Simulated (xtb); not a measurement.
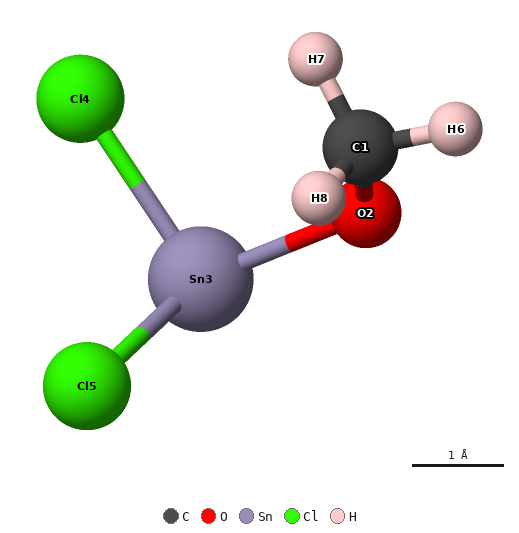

The structure as given in the input (ball-and-stick view, seen at a tilt; atoms are numbered from 1 in the order of the input). Sticks mark near contacts.

# Energy and gradient calculation of CH3Cl2OSn

- system: CH3Cl2OSn, multiplicity 2, SMILES C[O][Sn]([Cl])[Cl]
- method: GFN2-xTB (xtb 6.7.1)

The geometry was optimised with GFN2-xTB.

## What the program printed
```
* xtb version 6.7.1
   ID    Z sym.   atoms
    1    6 C      1
    2    8 O      2
    3   50 Sn     3
    4   17 Cl     4, 5
    5    1 H      6-8

           -------------------------------------------------
          |                Calculation Setup                |
           -------------------------------------------------

          program call               : xtb --json --grad --chrg 0 -u 1 --gfn 2 --parallel 1 -- start.xyz
          coordinate file            : start.xyz
          omp threads                :                     1

           -------------------------------------------------
          |                 G F N 2 - x T B                 |
           -------------------------------------------------

      * Hamiltonian:
        H0-scaling (s, p, d)           1.850000    2.230000    2.230000
        zeta-weighting                 0.500000
      * Dispersion:
        s8                             2.700000
        a1                             0.520000
        a2                             5.000000
        s9                             5.000000
      * Repulsion:
        kExp                           1.500000    1.000000
        rExp                           1.000000
      * Coulomb:
        alpha                          2.000000
        third order                    shell-resolved
        anisotropic                    true
        a3                             3.000000
        a5                             4.000000
        cn-shift                       1.200000
        cn-exp                         4.000000
        max-rad                        5.000000

          ...................................................
          :                      SETUP                      :
          :.................................................:
          :  # basis functions                  41          :
          :  # atomic orbitals                  38          :
          :  # shells                           16          :
          :  # electrons                        31          :
          :  max. iterations                   250          :
          :  Hamiltonian                  GFN2-xTB          :
          :  restarted?                      false          :
          :  GBSA solvation                  false          :
          :  PC potential                    false          :
          :  electronic temp.          300.0000000     K    :
          :  accuracy                    1.0000000          :
          :  -> integral cutoff          0.2500000E+02      :
          :  -> integral neglect         0.1000000E-07      :
          :  -> SCF convergence          0.1000000E-05 Eh   :
          :  -> wf. convergence          0.1000000E-03 e    :
          :  Broyden damping             0.4000000          :
          :  net charge                          0          :
          :  unpaired electrons                  1          :
          ...................................................

 iter      E             dE          RMSdq      gap      omega  full diag
   1    -17.8592220 -0.178592E+02  0.153E+01    3.51       0.0  T
   2    -17.7545240  0.104698E+00  0.106E+01    8.80       1.0  T
   3    -19.0602822 -0.130576E+01  0.921E+00    5.72       1.0  T
   4    -18.4379467  0.622335E+00  0.793E+00    4.06       1.0  T
   5    -19.0284117 -0.590465E+00  0.328E+00    6.55       1.0  T
   6    -19.0618710 -0.334594E-01  0.196E+00    6.70       1.0  T
   7    -19.0569173  0.495374E-02  0.188E+00    6.78       1.0  T
   8    -19.0799684 -0.230511E-01  0.124E+00    6.59       1.0  T
   9    -19.0824171 -0.244871E-02  0.101E+00    6.53       1.0  T
  10    -19.0833139 -0.896816E-03  0.896E-01    6.51       1.0  T
  11    -19.0847308 -0.141690E-02  0.406E-01    6.43       1.0  T
  12    -19.0858351 -0.110425E-02  0.287E-01    6.39       1.0  T
  13    -19.0861339 -0.298864E-03  0.660E-02    6.34       1.0  T
  14    -19.0861347 -0.776139E-06  0.692E-02    6.34       1.0  T
  15    -19.0861284  0.628043E-05  0.475E-02    6.33       1.0  T
  16    -19.0861320 -0.360199E-05  0.345E-02    6.33       1.0  T
  17    -19.0861361 -0.407894E-05  0.988E-03    6.34       3.6  T
  18    -19.0861361  0.333290E-07  0.824E-03    6.34       4.3  T
  19    -19.0861362 -0.140368E-06  0.123E-03    6.34      28.7  T
  20    -19.0861362  0.148446E-08  0.784E-04    6.34      45.1  T
  21    -19.0861362 -0.245928E-08  0.186E-04    6.34     189.6  T

   *** convergence criteria satisfied after 21 iterations ***

         #    Occupation            Energy/Eh            Energy/eV
      -------------------------------------------------------------
         1        2.0000           -1.0527259             -28.6461
       ...           ...                  ...                  ...
        10        2.0000           -0.4519252             -12.2975
        11        2.0000           -0.4463893             -12.1469
        12        2.0000           -0.4405428             -11.9878
        13        2.0000           -0.4324816             -11.7684
        14        2.0000           -0.4323269             -11.7642
        15        1.9990           -0.4258055             -11.5868
        16        1.0010           -0.4127379             -11.2312 (HOMO)
        17                         -0.1796956              -4.8898 (LUMO)
        18                         -0.1712528              -4.6600
        19                         -0.1643365              -4.4718
        20                         -0.0865448              -2.3550
        21                         -0.0856736              -2.3313
       ...                                ...                  ...
        38                          0.4661770              12.6853
      -------------------------------------------------------------
                  HL-Gap            0.2330423 Eh            6.3414 eV
             Fermi-level           -0.3577437 Eh           -9.7347 eV

 SCC (total)                   0 d,  0 h,  0 min,  0.007 sec
 SCC setup                      ...        0 min,  0.000 sec (  0.736%)
 Dispersion                     ...        0 min,  0.000 sec (  0.273%)
 classical contributions        ...        0 min,  0.000 sec (  0.059%)
 integral evaluation            ...        0 min,  0.001 sec ( 10.262%)
 iterations                     ...        0 min,  0.005 sec ( 69.738%)
 molecular gradient             ...        0 min,  0.001 sec ( 17.388%)
 printout                       ...        0 min,  0.000 sec (  1.428%)

         :::::::::::::::::::::::::::::::::::::::::::::::::::::
         ::                     SUMMARY                     ::
         :::::::::::::::::::::::::::::::::::::::::::::::::::::
         :: total energy             -19.026871284094 Eh    ::
         :: gradient norm              0.000786638118 Eh/a0 ::
         :: HOMO-LUMO gap              6.341404367072 eV    ::
         ::.................................................::
         :: SCC energy               -19.086126241399 Eh    ::
         :: -> isotropic ES            0.005145205412 Eh    ::
         :: -> anisotropic ES          0.002068391203 Eh    ::
         :: -> anisotropic XC         -0.000504329956 Eh    ::
         :: -> dispersion             -0.006407778794 Eh    ::
         :: repulsion energy           0.059254957305 Eh    ::
         :: add. restraining           0.000000000000 Eh    ::
         :: total charge               0.000000000001 e     ::
         :::::::::::::::::::::::::::::::::::::::::::::::::::::

           -------------------------------------------------
          |                Property Printout                |
           -------------------------------------------------

    * Orbital Energies and Occupations

         #    Occupation            Energy/Eh            Energy/eV
      -------------------------------------------------------------
         1        2.0000           -1.0527259             -28.6461
       ...           ...                  ...                  ...
         4        2.0000           -0.6932665             -18.8647
         5        2.0000           -0.6242893             -16.9878
         6        2.0000           -0.5434656             -14.7885
         7        2.0000           -0.5425440             -14.7634
         8        2.0000           -0.5385417             -14.6545
         9        2.0000           -0.4636138             -12.6156
        10        2.0000           -0.4519252             -12.2975
        11        2.0000           -0.4463893             -12.1469
        12        2.0000           -0.4405428             -11.9878
        13        2.0000           -0.4324816             -11.7684
        14        2.0000           -0.4323269             -11.7642
        15        1.9990           -0.4258055             -11.5868
        16        1.0010           -0.4127379             -11.2312 (HOMO)
        17                         -0.1796956              -4.8898 (LUMO)
        18                         -0.1712528              -4.6600
        19                         -0.1643365              -4.4718
        20                         -0.0865448              -2.3550
        21                         -0.0856736              -2.3313
        22                         -0.0744441              -2.0257
        23                          0.0189432               0.5155
        24                          0.0203766               0.5545
        25                          0.0203961               0.5550
        26                          0.0211627               0.5759
        27                          0.0215806               0.5872
       ...                                ...                  ...
        38                          0.4661770              12.6853
      -------------------------------------------------------------
                  HL-Gap            0.2330423 Eh            6.3414 eV
             Fermi-level           -0.3577437 Eh           -9.7347 eV

     #   Z          covCN         q      C6AA      α(0)
     1   6          3.642     0.061    19.902     6.414
     2   8          1.543    -0.406    21.041     6.188
     3  50          2.308     0.535   399.699    41.343
     4  17          0.799    -0.188   104.937    15.671
     5  17          0.800    -0.189   104.980    15.674
     6   1          0.923     0.097     1.808     2.103
     7   1          0.924     0.044     2.395     2.420
     8   1          0.924     0.046     2.375     2.410

 Mol. C6AA /au·bohr⁶  :       2856.042493
 Mol. C8AA /au·bohr⁸  :     170005.715436
 Mol. α(0) /au        :         92.222411

Wiberg/Mayer (AO) data.
largest (>0.10) Wiberg bond orders for each atom

 ---------------------------------------------------------------------------
     #   Z sym  total        # sym  WBO       # sym  WBO       # sym  WBO
 ---------------------------------------------------------------------------
     1   6      3.963 --     2      1.097     7      0.964     8      0.961
                             6      0.887
     2   8      2.067 --     1      1.097     3      0.629     4      0.141
                             5      0.140
     3  50      2.631 --     5      0.983     4      0.982     2      0.629
     4  17      1.287 --     3      0.982     2      0.141     5      0.105
     5  17      1.287 --     3      0.983     2      0.140     4      0.105
     6   1      0.986 --     1      0.887
     7   1      0.998 --     1      0.964
     8   1      0.998 --     1      0.961
 ---------------------------------------------------------------------------

Topologies differ in total number of bonds
Writing topology from bond orders to xtbtopo.mol

molecular dipole:
                 x           y           z       tot (Debye)
 q only:        0.039      -0.394      -0.288
   full:        0.217      -0.839      -0.595       2.674
molecular quadrupole (traceless):
                xx          xy          yy          xz          yz          zz
 q only:       10.396      -1.795      -5.220      -0.549      -0.116      -5.176
  q+dip:       12.777      -4.243      -6.328      -2.150      -0.172      -6.449
   full:       16.463      -4.654      -7.841      -2.154       0.673      -8.621

           -------------------------------------------------
          | TOTAL ENERGY              -19.026871284094 Eh   |
          | GRADIENT NORM               0.000786638118 Eh/α |
          | HOMO-LUMO GAP               6.341404367072 eV   |
           -------------------------------------------------

------------------------------------------------------------------------
------------------------------------------------------------------------
 total:
 *  cpu-time:     0 d,  0 h,  0 min,  0.014 sec
 * ratio c/w:     1.000 speedup
 SCF:
 *  cpu-time:     0 d,  0 h,  0 min,  0.007 sec
 * ratio c/w:     1.000 speedup
```

## Standard error
```
normal termination of xtb
```

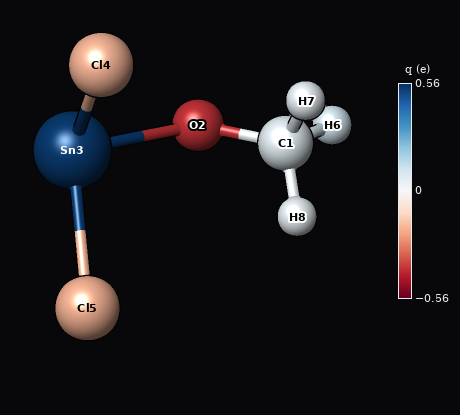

Mulliken charges, as the colour of each atom (ball-and-stick view, seen at a tilt; atoms are numbered from 1 in the order of the input). By element: C +0.06, O −0.41, Sn +0.54, Cl −0.19 and H +0.04 to +0.10 e.

This output came from the following input.

## Input (start.xyz)
```
8
CH3Cl2OSn
C     -1.051397    -0.550090    -0.439566
O      0.241217    -0.947394    -0.637924
Sn     1.995067     0.153430     0.201068
Cl     1.542401     0.276643     2.566284
Cl     1.663263     2.430761    -0.515707
H     -1.680720    -1.275648    -0.979724
H     -1.352025    -0.583117     0.614844
H     -1.265506     0.438315    -0.865075
```

Launch command:
```bash
xtb --json --grad --chrg 0 -u 1 --gfn 2 --parallel 1 -- start.xyz > run.log 2> xtb.err
```

## Results in brief

```csv
quantity,value
outcome,converged
electrons treated,31
total energy,−19.026871 hartree
dispersion energy,−0.006408 hartree
basis functions,41
largest force,0.024 eV/Å
dipole moment,2.67 D
hardware,"1 thread of Arm Neoverse V2, 24 GiB of memory available, shared host"
peak memory,0.071 GiB
```
